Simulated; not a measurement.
```sh
dft run in.yaml --threads 2 --pin off --events-out ev --progress --plain --max-ram 4352MiB
```

```yaml
crystal:
  periodic: [false, false, false]
  atoms:
    - {symbol: O, position_ang: [-1.215869, -0.685693, -0.181017]}
    - {symbol: Ge, position_ang: [-0.275364, 0.663507, -0.239779]}
    - {symbol: S, position_ang: [1.857397, -0.288219, 1.101232]}
    - {symbol: H, position_ang: [0.978182, -0.775722, 1.994448]}
    - {symbol: H, position_ang: [0.577181, 1.060590, -1.469039]}
    - {symbol: H, position_ang: [-0.440739, 1.865553, 0.721047]}
    - {symbol: H, position_ang: [1.748510, -1.387340, 0.334072]}
basis:
  gaussian: {orbitals: def2-TZVPP}
hamiltonian: {xc: {name: B3LYP}, dispersion: d4}
```

Describe the molecule in this file.

It has 7 atoms: 1 germanium, 4 hydrogen, 1 oxygen and 1 sulfur (GeH4OS). This geometry has Cs symmetry. Coordination, clear cases only: 1 S trigonal pyramidal.

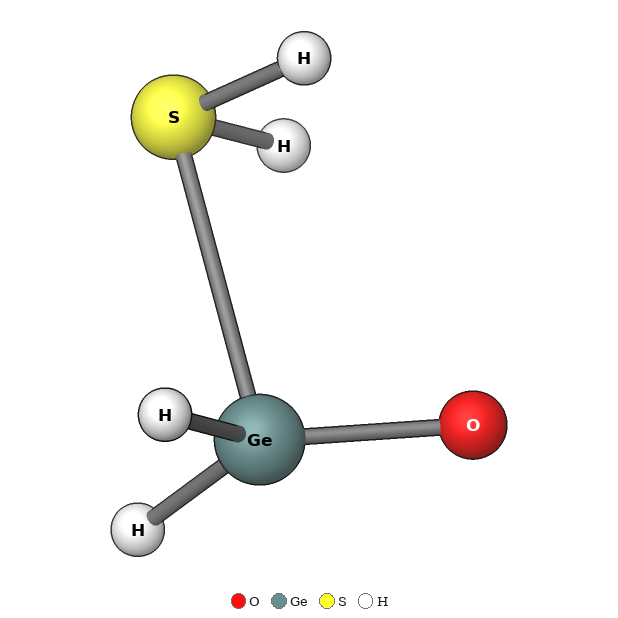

Cost: the B3LYP-D4/def2-TZVPP run behind this (7 atoms in its input) took 3.1 s (wall time) on 2 threads of Arm Neoverse V1. The host was shared, so the time is rough. The program was a development build.
